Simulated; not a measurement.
**Geometry relaxation of C3F6 (charge −1) (part 1 of 2)**

System: C3F6, charge −1, multiplicity 2.
Method: r2SCAN/def2-SVP, UKS.

The geometry comes from this level: PBE0-D4/def2-TZVP.

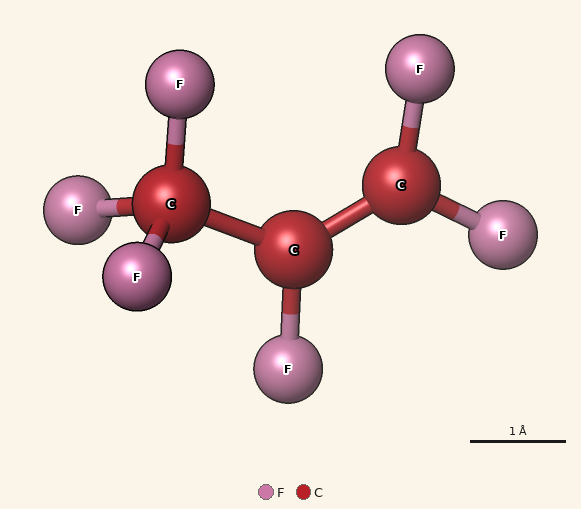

Fig. 1: The input geometry (ball-and-stick view, seen at a tilt). Bond lengths as drawn: C–C 1.33 to 1.50 Å and C–F 1.30 to 1.34 Å.

**Input**
```yaml
crystal:
  periodic: [false, false, false]
  atoms:
    - {symbol: F, position_ang: [2.023520, -0.271130, 0.593250]}
    - {symbol: C, position_ang: [1.311770, -0.079850, -0.478440]}
    - {symbol: F, position_ang: [2.048190, -0.035240, -1.552840]}
    - {symbol: C, position_ang: [-0.006940, 0.057990, -0.514960]}
    - {symbol: F, position_ang: [-0.607110, 0.248910, -1.687470]}
    - {symbol: C, position_ang: [-0.955770, 0.025720, 0.641250]}
    - {symbol: F, position_ang: [-1.850240, -0.954150, 0.485310]}
    - {symbol: F, position_ang: [-1.637730, 1.171760, 0.718770]}
    - {symbol: F, position_ang: [-0.325700, -0.164010, 1.795120]}
basis:
  gaussian:
    orbitals: def2-SVP
magnetization:
  spin_polarized: true
  initial_magnetization: 1
relax: {}
total_charge: -1
hamiltonian:
  xc: {name: r2SCAN}
```

Run as:
```bash
dft run molecule.yaml --threads 8 --pin off --max-ram 17400MiB --events-out events.jsonl --progress --plain --runs-dir runs
```

**The program's output**
```
The last accepted step is kept in runs//last_step.txt (removed where the run ends without a failure and the disk answers)
Functional definition: r2SCAN
  name "r2SCAN"
  parameter k0 = 0.174
  parameter k1 = 0.065
  parameter a1 = 4.9479
  exchange = r2scan_x(k0 = k0, k1 = k1, a1 = a1)
  correlation = r2scan_c
1362 factors; their error is unknown
mean field evaluation 1: about -19382.5628 eV, gradient 2.6e1 eV
mean field evaluation 2: about -19379.6041 eV, gradient 3.6e1 eV
mean field evaluation 4: about -19385.2670 eV, gradient 1.8e0 eV
mean field evaluation 8: about -19385.2849 eV, gradient 9.8e-2 eV
mean field evaluation 16: about -19385.1818 eV, gradient 3.5e-4 eV
mean field -19385.18179092 eV, -712.3922910681 hartree, gradient 5.9e-5 eV, S^2 0.754846; 1 other end points of the search recorded, 0 dependent functions left out
the calculation of the forces begins
reference -19385.18179524 eV, -712.3922912271 hartree; 37, 36 occupied and 89, 90 virtual orbitals, 1362 factors
relax step   1: F+E_penalty+E_count = -19385.18179092 eV  Δ(F+E_penalty+E_count) = +0.000e0 eV  max|allowed force component| = 5.611e0 eV/Å  Δτ_max = 0.0000 Å  (52 SCF iters, accepted)
these checks for a lower state are left out or cut short: starts, cluster_reference, orbital_swaps, neighbouring_geometries, increment
1362 factors; their error is unknown
mean field -19386.13312003 eV, -712.4272517683 hartree, gradient 1.2e-5 eV, S^2 0.755487; 0 other end points of the search recorded, 0 dependent functions left out
[... from here on the field's lines of each further geometry are left out, up to the last ...]
relax step   2: F+E_penalty+E_count = -19386.13312003 eV  Δ(F+E_penalty+E_count) = -9.513e-1 eV  max|allowed force component| = 2.532e0 eV/Å  Δτ_max = 0.1016 Å  (41 SCF iters, accepted)
relax step   3: F+E_penalty+E_count = -19386.29850465 eV  Δ(F+E_penalty+E_count) = -1.654e-1 eV  max|allowed force component| = 6.899e-1 eV/Å  Δτ_max = 0.0378 Å  (35 SCF iters, accepted)
relax step   4: F+E_penalty+E_count = -19386.28588598 eV  Δ(F+E_penalty+E_count) = +1.262e-2 eV  max|allowed force component| = 3.505e-1 eV/Å  Δτ_max = 0.1025 Å  (35 SCF iters, rejected (line search))
relax step   5: F+E_penalty+E_count = -19386.35505563 eV  Δ(F+E_penalty+E_count) = -5.655e-2 eV  max|allowed force component| = 1.391e0 eV/Å  Δτ_max = 0.0449 Å  (36 SCF iters, accepted)
relax step   6: F+E_penalty+E_count = -19386.64086062 eV  Δ(F+E_penalty+E_count) = -2.858e-1 eV  max|allowed force component| = 2.539e0 eV/Å  Δτ_max = 0.0995 Å  (41 SCF iters, accepted)
relax step   7: F+E_penalty+E_count = -19387.02456063 eV  Δ(F+E_penalty+E_count) = -3.837e-1 eV  max|allowed force component| = 9.567e-1 eV/Å  Δτ_max = 0.1498 Å  (41 SCF iters, accepted)
relax step   8: F+E_penalty+E_count = -19387.15042980 eV  Δ(F+E_penalty+E_count) = -1.259e-1 eV  max|allowed force component| = 7.207e-1 eV/Å  Δτ_max = 0.0933 Å  (42 SCF iters, accepted)
relax step   9: F+E_penalty+E_count = -19387.18743788 eV  Δ(F+E_penalty+E_count) = -3.701e-2 eV  max|allowed force component| = 3.191e-1 eV/Å  Δτ_max = 0.0538 Å  (36 SCF iters, accepted)
relax step  10: F+E_penalty+E_count = -19387.21866668 eV  Δ(F+E_penalty+E_count) = -3.123e-2 eV  max|allowed force component| = 2.031e-1 eV/Å  Δτ_max = 0.1125 Å  (41 SCF iters, accepted)
relax step  11: F+E_penalty+E_count = -19387.22995809 eV  Δ(F+E_penalty+E_count) = -1.129e-2 eV  max|allowed force component| = 2.325e-1 eV/Å  Δτ_max = 0.1999 Å  (42 SCF iters, accepted)
relax step  12: F+E_penalty+E_count = -19387.23870113 eV  Δ(F+E_penalty+E_count) = -8.743e-3 eV  max|allowed force component| = 1.098e-1 eV/Å  Δτ_max = 0.0375 Å  (35 SCF iters, accepted)
relax step  13: F+E_penalty+E_count = -19387.24042102 eV  Δ(F+E_penalty+E_count) = -1.720e-3 eV  max|allowed force component| = 7.905e-2 eV/Å  Δτ_max = 0.0955 Å  (34 SCF iters, accepted)
relax step  14: F+E_penalty+E_count = -19387.24236200 eV  Δ(F+E_penalty+E_count) = -1.941e-3 eV  max|allowed force component| = 5.919e-2 eV/Å  Δτ_max = 0.0339 Å  (35 SCF iters, accepted)
relax step  15: F+E_penalty+E_count = -19387.24303278 eV  Δ(F+E_penalty+E_count) = -6.708e-4 eV  max|allowed force component| = 3.972e-2 eV/Å  Δτ_max = 0.0334 Å  (36 SCF iters, accepted)
relax step  16: F+E_penalty+E_count = -19387.24361268 eV  Δ(F+E_penalty+E_count) = -5.799e-4 eV  max|allowed force component| = 5.600e-2 eV/Å  Δτ_max = 0.0599 Å  (36 SCF iters, accepted)
relax step  17: F+E_penalty+E_count = -19387.24384156 eV  Δ(F+E_penalty+E_count) = -2.289e-4 eV  max|allowed force component| = 3.040e-2 eV/Å  Δτ_max = 0.0115 Å  (38 SCF iters, accepted)
relax step  18: F+E_penalty+E_count = -19387.24366792 eV  Δ(F+E_penalty+E_count) = +1.736e-4 eV  max|allowed force component| = 8.645e-2 eV/Å  Δτ_max = 0.0128 Å  (37 SCF iters, rejected (line search))
the calculation of the forces begins
reference -19387.24389415 eV, -712.4680719640 hartree; 37, 36 occupied and 89, 90 virtual orbitals, 1362 factors
relax step  19: F+E_penalty+E_count = -19387.24388977 eV  Δ(F+E_penalty+E_count) = -4.820e-5 eV  max|allowed force component| = 4.939e-3 eV/Å  Δτ_max = 0.0062 Å  (36 SCF iters, accepted)
1362 factors; their error is unknown
mean field evaluation 160: about -19387.2618 eV, gradient 4.6e0 eV
```

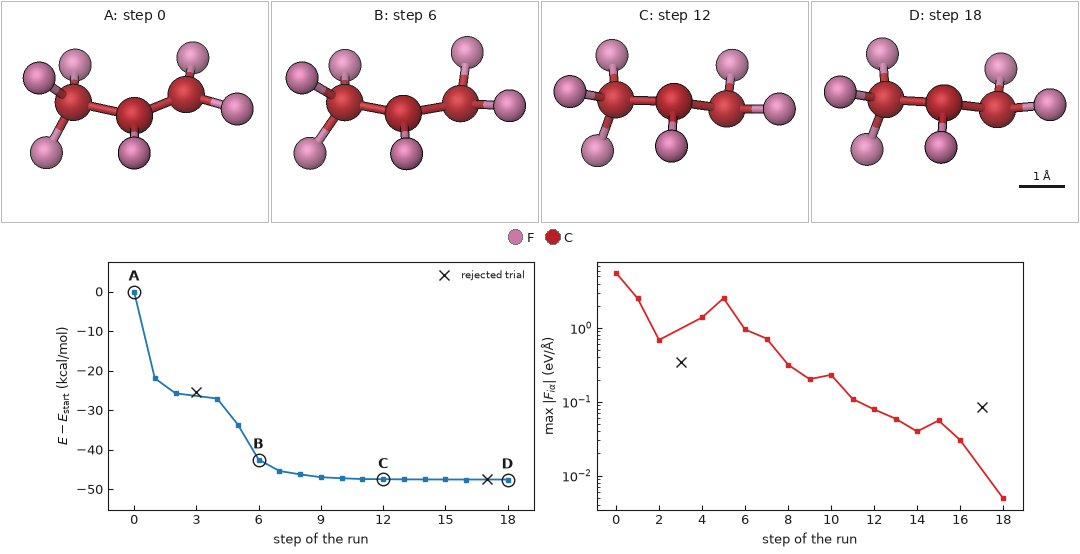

Fig. 2: Frames of the relaxation (ball-and-stick view, seen at a tilt) above the curves, on which the letters mark them (the first geometry is step 0 here and step 1 in the log).

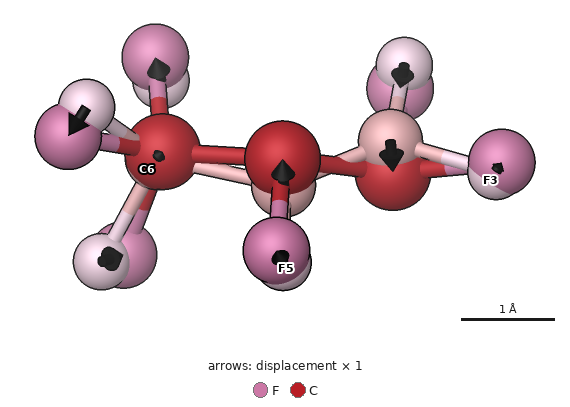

Fig. 3: Start (faint) and end (solid) with the displacements as black arrows, at true length (ball-and-stick view, seen at a tilt). The two geometries are laid on each other by the best rigid fit. C2 moves most after the best rigid fit: 0.38 Å. By element the largest moves are C 0.38 Å, F 0.37 Å. Among the contacts that change: C2–C4 1.326 → 1.447 Å, C2–F3 1.303 → 1.387 Å, C4–F5 1.331 → 1.409 Å, F1–C2 1.301 → 1.375 Å. Among the angles that change: F1–C2–C4 125.6° → 113.3°, F3–C2–C4 122.4° → 113.7°, C2–C4–C6 127.4° → 119.1°. The energy falls by 47.6 kcal/mol in 18 geometry steps. The largest force component goes from 5.6 to 0.0049 eV/Å. The line search rejected the trial steps at points 3, 17 (counted from 0) and went back. (Atoms are counted from 1 in the order of the input.)

```
mean field -19387.24388977 eV, -712.4680718031 hartree, gradient 1.6e-5 eV, S^2 0.756184; 1 other end points of the search recorded, 0 dependent functions left out
the calculation of the forces begins
reference -19387.24389415 eV, -712.4680719640 hartree; 37, 36 occupied and 89, 90 virtual orbitals, 1362 factors
Total energy: -19387.24389415 eV, -712.4680719640 hartree
Atom 0 at     1.995284     0.035186     0.652519 Å, force    -0.000310     0.000224    -0.000057 eV/Å
Atom 1 at     1.310759     0.295260    -0.511681 Å, force    -0.003180    -0.000901    -0.000525 eV/Å
Atom 2 at     2.119112    -0.122831    -1.558201 Å, force     0.000516    -0.000161     0.000248 eV/Å
Atom 3 at    -0.016050    -0.282177    -0.535542 Å, force     0.004939    -0.000834    -0.000192 eV/Å
Atom 4 at    -0.700409     0.066027    -1.716842 Å, force    -0.001231     0.000811    -0.000339 eV/Å
Atom 5 at    -0.909203    -0.059550     0.598167 Å, force    -0.001493     0.002797     0.000252 eV/Å
Atom 6 at    -2.110164    -0.694199     0.434189 Å, force     0.000289    -0.000270    -0.000107 eV/Å
Atom 7 at    -1.300420     1.256598     0.866757 Å, force     0.000228    -0.000573    -0.000292 eV/Å
Atom 8 at    -0.388919    -0.494313     1.770624 Å, force     0.000242    -0.001093     0.001012 eV/Å
Dipole moment:    -0.218394    -0.007088     0.307297 e Å
```

**Trajectory as extended XYZ (Å, eV, eV/Å), 19 frames, from step=1 to step=19**
```
9
Properties=species:S:1:pos:R:3:forces:R:3 step=1 energy=-19385.18179
F     2.0235   -0.2711    0.5933    1.8276  -0.5110   2.9216
C     1.3118   -0.0799   -0.4784    2.7038  -0.2434  -0.2809
F     2.0482   -0.0352   -1.5528    2.0658   0.1244  -3.0044
C    -0.0069    0.0580   -0.5150   -5.6111   0.1074   4.2071
F    -0.6071    0.2489   -1.6875   -1.1411   0.3884  -2.4709
C    -0.9558    0.0257    0.6412    5.1196  -0.0243  -4.3899
F    -1.8502   -0.9542    0.4853   -2.7132  -1.2514   0.6116
F    -1.6377    1.1718    0.7188   -2.4265   1.5927   0.9201
F    -0.3257   -0.1640    1.7951    0.1751  -0.1828   1.4857
9
Properties=species:S:1:pos:R:3:forces:R:3 step=2 energy=-19386.13312
F     2.1237   -0.2829    0.6049    0.5092  -0.1455   0.8250
C     1.3797   -0.0853   -0.4903    0.3129  -0.0071  -0.2116
F     2.1247   -0.0369   -1.6070    0.5334   0.0364  -0.8129
C    -0.0177    0.0583   -0.5052   -1.8861  -0.0524   2.2331
F    -0.6246    0.2534   -1.7126   -0.2327   0.1279  -0.9629
C    -0.9628    0.0297    0.6124    2.5323  -0.0566  -1.7562
F    -1.9374   -0.9373    0.5333   -1.1549  -0.7614  -0.0038
F    -1.7276    1.1624    0.7637   -0.9818   0.9520   0.1825
F    -0.3581   -0.1613    1.8009    0.3677  -0.0932   0.5068
9
Properties=species:S:1:pos:R:3:forces:R:3 step=3 energy=-19386.29850
F     2.1540   -0.2887    0.6183   -0.0024  -0.0029  -0.0488
C     1.3917   -0.0864   -0.4861   -0.0074   0.0256  -0.0867
F     2.1365   -0.0358   -1.6242   -0.0336  -0.0066   0.0614
C    -0.0329    0.0583   -0.4852   -0.2088  -0.0095   0.2717
F    -0.6228    0.2541   -1.7270    0.1246  -0.0101  -0.0576
C    -0.9511    0.0306    0.5959    0.6899  -0.0567  -0.0887
F    -1.9736   -0.9394    0.5414   -0.3608  -0.3328  -0.0561
F    -1.7636    1.1696    0.7727   -0.2873   0.3982   0.0248
F    -0.3383   -0.1622    1.7941    0.0857  -0.0051  -0.0199
9
Properties=species:S:1:pos:R:3:forces:R:3 step=4 energy=-19386.28589 accepted=F
F     2.1852   -0.2982    0.5950   -0.0113  -0.0707  -0.1040
C     1.3944   -0.0794   -0.4845    0.0671   0.2124   0.2533
F     2.0981   -0.0293   -1.6450    0.0364  -0.0964   0.1347
C    -0.0258    0.0559   -0.4656   -0.2189  -0.0550  -0.0463
F    -0.5228    0.2450   -1.7470   -0.3416   0.0199   0.1220
C    -0.9532    0.0305    0.6044   -0.1856   0.0528  -0.2659
F    -2.0254   -0.9477    0.5604    0.3505   0.0907  -0.0660
F    -1.8171    1.1817    0.7914    0.3359  -0.1467  -0.1003
F    -0.3336   -0.1586    1.7908   -0.0326  -0.0069   0.0726
```

Timing: the run behind this (9 atoms in its input) took 46 s of wall time on 8 threads of Arm Neoverse V2. The host was shared with other jobs. The program was a development build.
